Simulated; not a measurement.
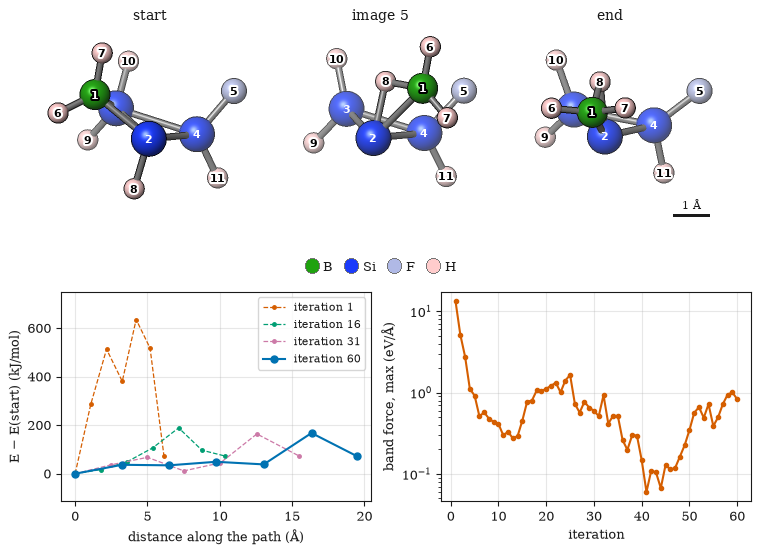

NEB run on BSi3H6F. Images are numbered from 0 (start) to 6 (end). The plot follows the band through its iterations. Style: ball-and-stick. Shown at a tilt.

The calculation used an electronic-structure code, RKS PBE0-D4/def2-SVP. Set-up: 5 movable images; climbing image; force threshold 0.05 eV/Å; iteration limit 60; starting path through a guess of the saddle point.

How did the profile develop, and is the result final?

Answer. The result isn't final. The band hadn't converged when the run stopped after 60 iterations. The largest component of the band force went from 13 to 0.83 eV/Å. The barrier read from it is provisional, though the highest image hardly moved in the last two iterations. The first iteration put the highest image at 635.5 kJ/mol. The highest point, image 5, lies 167.7 kJ/mol above the start and 95.0 kJ/mol above the end; the end is at +72.7 kJ/mol relative to the start. The profile has 3 maxima (images 1, 3, 5) with a dip at image 4 (+38.4 kJ/mol), which on an unconverged band is provisional.

Run time: the PBE0-D4/def2-SVP path search behind this (11 atoms in its input) lasted 21 min of wall time on 2 threads of Intel Xeon Platinum 8175M (Skylake/Cascade Lake), with a peak memory of 0.29 GiB. The host was shared with other jobs. The program was a development build.
